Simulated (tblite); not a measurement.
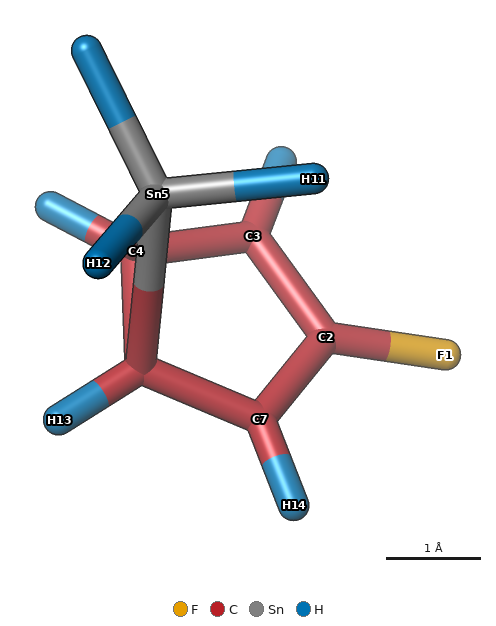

Fig. 1: The structure as given in the input (stick view, seen at a tilt; atoms are numbered from 1 in the order of the input). Sticks mark near contacts. Bond lengths as drawn: C–C 1.39 to 1.47 Å, C–F 1.34 Å, C–H 1.07 to 1.08 Å, C–Sn 2.45 Å and H–Sn 1.68 to 1.71 Å.

# Relaxed scan of C5H7FSn

- system: C5H7FSn
- method: GFN2-xTB relaxed scan under a harmonic restraint, gas phase (tblite 0.8.0)

### Log
```
point  coordinate     E/eV
  0      0.112     -572.13456
  1      0.223     -572.20124
  2      0.320     -572.26510
  3      0.413     -572.32449
  4      0.504     -572.37850
  5      0.590     -572.41540
  6      0.678     -572.44002
  7      0.765     -572.44894
```

This output came from the following input.

### The input
```
{"job": {"xc": "GFN2-xTB", "basis": "xTB", "coordinate": [["d", [4, 3], 1], ["d", [4, 5], -1]], "kind": "drive"}, "charge": 0, "multiplicity": 1}
F      2.467805     1.651022     2.529326
C      2.283765     1.233835     1.267360
C      1.360961     1.788684     0.389898
C      1.476802     1.097640    -0.813680
Sn     0.377530    -1.073746    -0.513165
C      2.532152     0.089417    -0.636844
C      3.010748     0.215411     0.665614
H      0.704012     2.610566     0.599776
H      1.133898     1.451243    -1.770196
H     -1.065812    -0.786367    -1.380467
H      0.084848    -1.064841     1.136780
H      0.849151    -2.634837    -1.021986
H      3.056305    -0.382603    -1.448571
H      3.805850    -0.348799     1.112836
```

The first line tells a small driver script what to run in tblite; the rest is the geometry in Å.

Run as:
```bash
OMP_NUM_THREADS=1 python <driver script> task.json out
```

### Key numbers

| quantity | value |
| --- | --- |
| outcome | converged |
| hardware | 1 CPU thread, shared host |
| wall time | 1.1 s |
| peak memory | 0.19 GiB |

Hardware used: one thread of Arm Neoverse V2. The machine was shared with other jobs.
